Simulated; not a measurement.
# Simulated STM of Co(0001)-(2x1)-Ag surface alloy, part 3 of 3

Aim: Tersoff-Hamann images and vacuum spectra of Co(0001)-(2x1)-Ag surface alloy.

Plane-wave DFT, PBE-D3(BJ), built-in PAW (the session's first sound run).

So far, work function, upper face (eV): step 2 (relaxing the slab) 4.85.

## Step 3: Images and spectra (continued)

Level of this step: plane-wave DFT, PBE-D3(BJ), built-in PAW; Tersoff-Hamann images.

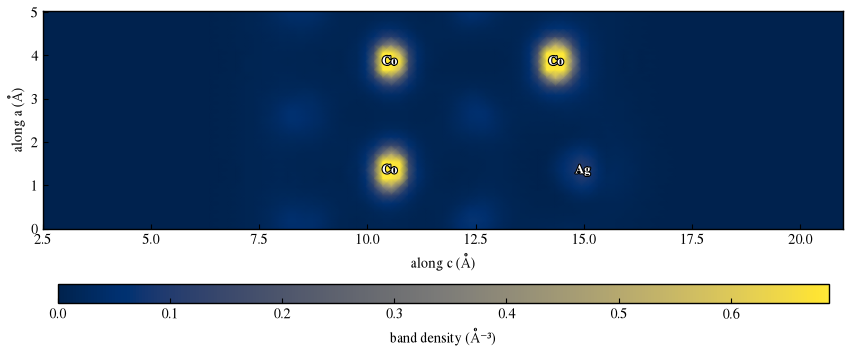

Band density in the ca plane at fractional y = 0.000, with atoms of Co and Ag within 0.2 Å of it. The map starts off the cell's origin, so that atoms lie inside it. The far vacuum is left out of the map.

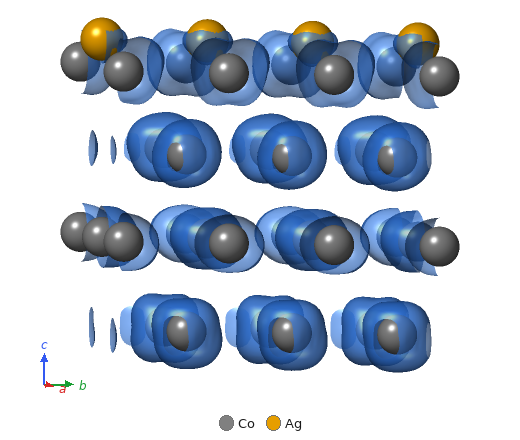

Surface of band density = 0.04 Å⁻³, which holds about 70 % of the integral of its size. 1×3×1 cells are drawn.

By hand: a state at energy E under a flat barrier decays with κ = 0.512 √(barrier in eV) Å⁻¹. For the window at +0.1 V the mean barrier is 4.87 − (+0.05) = 4.82 eV, so κ = 1.12 Å⁻¹ for states at the zone centre; the fit gives 1.14 Å⁻¹. It is larger, as for states with momentum along the surface, which decay faster.

Over the biases and setpoints the corrugation runs from 0.082 to 0.20 Å.

## Step 4: Varying the input

A run with a changed input: it repeats the earlier run that gave the images with kpoints.mp_grid.grid from [18, 30, 1] to [4, 7, 1]; its output block differs too.

File input.yaml:

```yaml
crystal:
  lattice:
    - [5.02, 0.0, 0.0]
    - [1.255, 2.1737237635, 0.0]
    - [0.0, 0.0, 23.71083]
  atoms:
    - { symbol: Co, position: [0.33333333, 0.66666667, 0.3584859746], spin: 1.7 }
    - { symbol: Co, position: [0.83333333, 0.66666667, 0.3584859746], spin: 1.7 }
    - { symbol: Co, position: [0.0, 0.0, 0.444337461], spin: 1.7 }
    - { symbol: Co, position: [0.5, 0.0, 0.444337461], spin: 1.7 }
    - { symbol: Co, position: [0.3425085025, 0.6568282137, 0.5283074584], spin: 1.7 }
    - { symbol: Co, position: [0.83081214, 0.6684505372, 0.5270128655], spin: 1.7 }
    - { symbol: Co, position: [-0.0005695705, 0.0002018335, 0.6063607955], spin: 1.7 }
    - { symbol: Ag, position: [0.4995992614, -2.19433e-05, 0.6325394449] }
magnetization:
  spin_polarized: true
kpoints:
  mp_grid: { grid: [4, 7, 1] }
hamiltonian:
  xc: pbe
  dispersion: d3bj
scf:
  occupations: { method: fermi_dirac, width: 0.05 }
  convergence: { dr2_threshold: 1.0e-09 }
  n_extra_bands: 18
efield:
  axis: 3
  dipole_correction: true
  ramp_position: 0.97
  ramp_width: 0.06
output:
  band_densities: [{ e_range: [-0.5, 0] }, { e_range: [0, 0.5] }]
  write_potential: true
  write_density: true
  volumetric_format: npy
```

Run with:

```bash
$ dft run input.yaml --threads 4 --pin off --max-ram 6144MiB --backend cpu --events-out ev --progress --plain --runs-dir out
```

Numbers of over 12 decimals in the logs are rounded to 6 here.

What it wrote:

```text
[...]
Crystal: 8 atoms, lattice volume = 258.735 Å³
Basis set: ecut = 420 eV, 5085 PW (Γ)
Bands: 87, of which v1, the nominal top of the filled ones, is band 69 counted from 1 (68 counted from 0)
Symmetry: 1 space group operations
k-points: 15 of 28 (time reversal used)
[...]
Starting moments: Σ|m| = 11.9 μB on 7 of 8 sites
[...]
SCF iter   1: F=—  HF=-43469.622128 eV  |F-HF|=—  |Δ(HF+E_count)|=         —  Δρ=5.39e-2 (↑2.88e-2 ↓5.39e-2)  dr2=4.85e1  dr2_m=2.18e0  M=12.635 μB ∫|m|=13.043 μB  β_m=1.00  ethr=3.10e-3  p=0.000 e·Å  D=2.15e-7 V/Å  ΔV_dip=-0.00 eV  dr2_dipole=9.59e0  V_vac-E_F(+/−)=6.90/6.90 eV  ⟨swp⟩=10.0  Hψ=12986  notcnv=0  defer=29
[...]
SCF iter  18: F=-43472.791000 eV  HF=-43472.791000 eV  |F-HF|=3.27e-10  |Δ(HF+E_count)|=  4.37e-11  Δρ=4.11e-7 (↑1.20e-7 ↓4.11e-7)  dr2=5.41e-10  dr2_m=5.65e-11  M=12.119 μB ∫|m|=13.318 μB  ethr=1.00e-12  p=0.005 e·Å  D=3.27e-3 V/Å  ΔV_dip=-0.08 eV  dr2_dipole=2.25e-14  V_vac-E_F(+/−)=4.89/4.97 eV  ⟨swp⟩=11.7  Hψ=10181  notcnv=0
SCF 1 converged in 18 iterations: F = -43472.791000 eV  dr2 = 5.41e-10
[...]
SCF converged after 18 iterations
Magnetization: 12.1192 μB (75.0596 up, 62.9404 down)
Absolute magnetization: 13.3219 μB (∫|ρ↑−ρ↓|, with the PAW one-centre terms)
[...]
Per-site moments (μB) at R_I (Å): [(1.847004, 1.030734), (1.848779, 1.030734), (1.794193, 1.006549), (1.765508, 1.002907), (1.791226, 0.980479), (1.742768, 0.980480), (1.761236, 0.980479), (0.036222, 1.035375)]
Free energy (F): -43472.791000 eV
[...]
Internal energy: -43472.713791 eV  (E = F + TS)
E sigma→0 (E₀):  -43472.752396 eV
Entropy (-TS):   -0.077209 eV (-9.651 meV/atom)
Fermi energy:    3.564676 eV
Dipole field:    D = 0.003267 V/Å  (p = 0.004671 e·Å, saw-weighted, corrected)
Work function:   Φ+ = 4.8915 eV   Φ− = 4.9689 eV
[...]
--- Band table (eV; the first three rows and the last of 30) ---
  k-point 0 ↑: bands = [... 65 lower, 2.2031, 2.2132, 2.3615, 2.3885, 2.5422, 2.5905, 2.6463, 2.7581, ... 14 higher]
  k-point 1 ↑: bands = [... 65 lower, 1.8731, 1.9387, 2.0987, 2.2436, 2.3274, 2.4463, 2.5442, 2.6120, ... 14 higher]
  k-point 2 ↑: bands = [... 65 lower, 2.0747, 2.1225, 2.1693, 2.1902, 2.2936, 2.4606, 2.5758, 2.7110, ... 14 higher]
  k-point 14 ↓: bands = [... 65 lower, 4.1921, 4.2522, 4.4105, 4.4909, 4.5904, 4.6614, 4.7099, 5.0914, ... 14 higher]
--- Band densities, each state counted as filled ---
  window                                       electrons  max residual (eV)  cut levels
  e_range: [-0.5, 0]                 0.821429 + 3.392857             2.9e-6           0
  e_range: [0, 0.5]                  0.535714 + 3.642857             5.3e-6           0
```

Wall time 25 s (4 threads of Intel Xeon Platinum 8488C (Sapphire Rapids), shared host); peak memory 1.3 GiB; 97 s of CPU time.

| quantity | this run | earlier run | difference |
| --- | --- | --- | --- |
| work function, upper face (eV) | 4.891 | 4.866 | 0.025 |
| work function, lower face (eV) | 4.969 | 4.986 | -0.017 |
| dipole along the normal (e·Å) | 0.004671 | 0.007224 | -0.0026 |
| total moment (μB) | 12.12 | 11.79 | 0.33 |
| decay constant at -0.5 V (Å⁻¹) | 1.177 | 1.169 | 0.0085 |
| corrugation at -0.5 V, setpoint from 3.5 Å (Å) | 0.1851 | 0.1974 | -0.012 |
| corrugation at -0.5 V, setpoint from 3.5 Å, polarised tip (Å) | 0.1799 | 0.1888 | -0.0089 |
| decay constant at +0.5 V (Å⁻¹) | 1.101 | 1.125 | -0.024 |
| corrugation at +0.5 V, setpoint from 3.5 Å (Å) | 0.1285 | 0.08226 | 0.046 |

What moves beyond 0.01 in its unit (for the dipole 0.5 % and 5e-5 e·Å, for corrugations under 0.1 Å a tenth of their size): dipole along the normal (-0.00255 e·Å), total moment (+0.334 μB), corrugation at +0.5 V, setpoint from 3.5 Å (+0.0462 Å), work function, upper face (+0.0252 eV) and decay constant at +0.5 V (-0.0241 Å⁻¹), among others.

The change shows in the results, which are not taken further.

## Step 5: The same run with other settings

Another changed input: it repeats the earlier run that gave the images with kpoints.mp_grid.grid from [18, 30, 1] to [14, 24, 1]; its output block differs too.

input.yaml: that of step 4 with these lines changed.

```diff
@@ -17,3 +17,3 @@
 kpoints:
-  mp_grid: { grid: [4, 7, 1] }
+  mp_grid: { grid: [14, 24, 1] }
 hamiltonian:
```

What it wrote:

```text
[...]
Crystal: 8 atoms, lattice volume = 258.735 Å³
Basis set: ecut = 420 eV, 5085 PW (Γ)
Bands: 87, of which v1, the nominal top of the filled ones, is band 69 counted from 1 (68 counted from 0)
Symmetry: 1 space group operations
k-points: 170 of 336 (time reversal used)
[...]
Starting moments: Σ|m| = 11.9 μB on 7 of 8 sites
[...]
SCF iter   1: F=—  HF=-43469.586412 eV  |F-HF|=—  |Δ(HF+E_count)|=         —  Δρ=5.37e-2 (↑2.86e-2 ↓5.37e-2)  dr2=4.83e1  dr2_m=2.16e0  M=12.636 μB ∫|m|=13.024 μB  β_m=1.00  ethr=3.10e-3  p=0.000 e·Å  D=2.15e-7 V/Å  ΔV_dip=-0.00 eV  dr2_dipole=9.63e0  V_vac-E_F(+/−)=6.90/6.90 eV  ⟨swp⟩=10.1  Hψ=146885  notcnv=0  defer=357
[...]
SCF iter  17: F=-43472.831050 eV  HF=-43472.831050 eV  |F-HF|=6.98e-10  |Δ(HF+E_count)|=   1.52e-9  Δρ=4.53e-7 (↑2.49e-7 ↓4.53e-7)  dr2=9.29e-10  dr2_m=7.87e-11  M=11.783 μB ∫|m|=13.056 μB  ethr=1.00e-12  p=0.007 e·Å  D=5.06e-3 V/Å  ΔV_dip=-0.12 eV  dr2_dipole=4.20e-11  V_vac-E_F(+/−)=4.87/4.98 eV  ⟨swp⟩=12.2  Hψ=127554  notcnv=0
SCF 1 converged in 17 iterations: F = -43472.831050 eV  dr2 = 9.29e-10
[...]
SCF converged after 17 iterations
Magnetization: 11.7828 μB (74.8914 up, 63.1086 down)
Absolute magnetization: 13.0603 μB (∫|ρ↑−ρ↓|, with the PAW one-centre terms)
[...]
Per-site moments (μB) at R_I (Å): [(1.818941, 1.030734), (1.818417, 1.030734), (1.744462, 1.006549), (1.713135, 1.002907), (1.736203, 0.980479), (1.687546, 0.980480), (1.743129, 0.980479), (0.030817, 1.035375)]
Free energy (F): -43472.831050 eV
[...]
Internal energy: -43472.761129 eV  (E = F + TS)
E sigma→0 (E₀):  -43472.796089 eV
Entropy (-TS):   -0.069921 eV (-8.740 meV/atom)
Fermi energy:    3.571249 eV
Dipole field:    D = 0.005067 V/Å  (p = 0.007245 e·Å, saw-weighted, corrected)
Work function:   Φ+ = 4.8650 eV   Φ− = 4.9851 eV
[...]
--- Band table (eV; the first three rows and the last of 340) ---
  k-point 0 ↑: bands = [... 65 lower, 2.2328, 2.2381, 2.3912, 2.4206, 2.5716, 2.6206, 2.6630, 2.7865, ... 14 higher]
  k-point 1 ↑: bands = [... 65 lower, 2.1887, 2.2759, 2.2965, 2.4072, 2.5366, 2.5968, 2.7090, 2.7606, ... 14 higher]
  k-point 2 ↑: bands = [... 65 lower, 2.0705, 2.1946, 2.2661, 2.3709, 2.4527, 2.5783, 2.6180, 2.6334, ... 14 higher]
  k-point 169 ↓: bands = [... 65 lower, 4.1881, 4.2112, 4.4695, 4.4886, 4.6700, 4.7547, 4.7566, 5.7844, ... 14 higher]
--- Band densities, each state counted as filled ---
  window                                       electrons  max residual (eV)  cut levels
  e_range: [-0.5, 0]                 0.633929 + 3.404762             3.9e-6           0
  e_range: [0, 0.5]                  0.645833 + 3.630952             9.1e-5           0
```

The job ended after 4.4 min (4 threads; peak memory 4.4 GiB; 17 min of CPU time).

| quantity | this run | earlier run | difference |
| --- | --- | --- | --- |
| work function, upper face (eV) | 4.865 | 4.866 | -0.0013 |
| work function, lower face (eV) | 4.985 | 4.986 | -9.3e-4 |
| dipole along the normal (e·Å) | 0.007245 | 0.007224 | 2.1e-5 |
| total moment (μB) | 11.78 | 11.79 | -0.0026 |
| decay constant at -0.5 V (Å⁻¹) | 1.169 | 1.169 | 3.9e-4 |
| corrugation at -0.5 V, setpoint from 3.5 Å (Å) | 0.2007 | 0.1974 | 0.0033 |
| corrugation at -0.5 V, setpoint from 3.5 Å, polarised tip (Å) | 0.1930 | 0.1888 | 0.0042 |
| decay constant at +0.5 V (Å⁻¹) | 1.129 | 1.125 | 0.0041 |
| corrugation at +0.5 V, setpoint from 3.5 Å (Å) | 0.07919 | 0.08226 | -0.0031 |

Nothing in the table moves by 0.01 in its unit (for the dipole 0.5 % and 5e-5 e·Å).

The change did no harm here.

## Step 6: What came out

| Property | Result |
| --- | --- |
| work function | 4.87 eV |
| filled states, sample bias -0.1 V, setpoint the mean density at 3.5 Å | corrugation 0.19 Å, highest over Ag |
| filled states, sample bias -0.5 V, setpoint the mean density at 3.5 Å | corrugation 0.20 Å, highest over Ag |
| filled states, sample bias -1 V, setpoint the mean density at 3.5 Å | corrugation 0.20 Å, highest over Ag |
| empty states, sample bias +0.1 V, setpoint the mean density at 3.5 Å | corrugation 0.14 Å, highest over Ag |
| empty states, sample bias +0.5 V, setpoint the mean density at 3.5 Å | corrugation 0.082 Å, highest over Ag |
| empty states, sample bias +1 V, setpoint the mean density at 3.5 Å | corrugation 0.14 Å, highest over Ag |

What this shows: The bright spots lie over Ag in the filled states and over Ag in the empty states, with corrugations from 0.082 to 0.20 Å. Between 3 and 5 Å the density falls as exp(−2κz) with κ from 1.10 to 1.19 Å⁻¹, so the current drops by a factor of 9.1 to 11 per ångström. A spin-polarised tip changes the corrugation; over all biases run the largest change is from 0.082 to 0.11 Å. Windows of 0.1 eV or less hold few states of the mesh, so their images are sensitive to sampling. The Tersoff-Hamann model takes an s-wave tip and leaves out forces between tip and sample. The in-plane cell was held at the value typed in, not relaxed. The magnetic order is the one reached from the typed start; other orders were not compared. Spin-orbit coupling is left out, which matters for the bands of elements this heavy.

[Logs are printed without paths, hosts, clocks, repeated set-up lines and the standing remarks that a program may print on its own settings, such as how far it seeks lower states.]

[Hosts, paths, dates, database ids (printed as entryN), source tags and the programs' standing remarks are cut or masked in the printed files.]
